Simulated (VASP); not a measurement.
# Ir(100), layer by layer

A slab of 7 layers with Ir(100) faces, relaxed. A PBEsol calculation by VASP (a plane-wave cutoff of 320 eV and 11 × 11 × 1 k-points). The map gives each layer's density of states an atom. Energies come in steps of 0.2 eV.

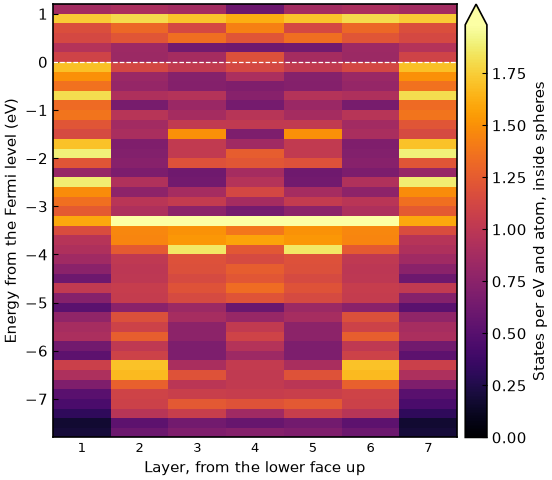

On average between −2 and 0 eV the outermost layers have 1.5 states per eV and atom, the middle layer 0.89. Between −6 and −4 eV the outermost layers have 0.77 states per eV and atom on average, the middle layer 1.1. The clean Ir(100) surface reconstructs in reality, which this small cell leaves out. Spin–orbit coupling is left out.

Measured cost: 17 s on 4 MPI ranks of Intel Xeon 6975P-C (Granite Rapids), shared host (VASP, SCF, PBEsol, Ir, 7 atoms, k-mesh 11×11×1, cutoff 320 eV).
